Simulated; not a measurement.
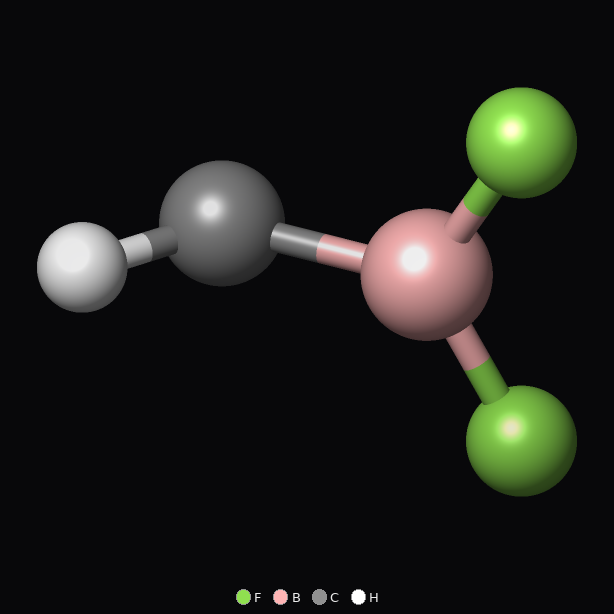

The computed structure is the end point of a PBE0-D4/def2-TZVP optimisation. No frequency run is at hand to confirm it as a minimum. Method: RKS PBE0-D4/def2-TZVPP.

What does the calculation give?

The species is CHBF₂.
- HOMO energy (Kohn–Sham orbital): −7.66 eV
- LUMO energy (Kohn–Sham orbital): −4.23 eV
- HOMO–LUMO gap: 3.43 eV

Timing: the PBE0-D4/def2-TZVPP run behind this (5 atoms in its input) took 1.2 s of wall time on 2 threads of Intel Xeon Platinum 8488C. The host was shared with other jobs. The program was a development build.
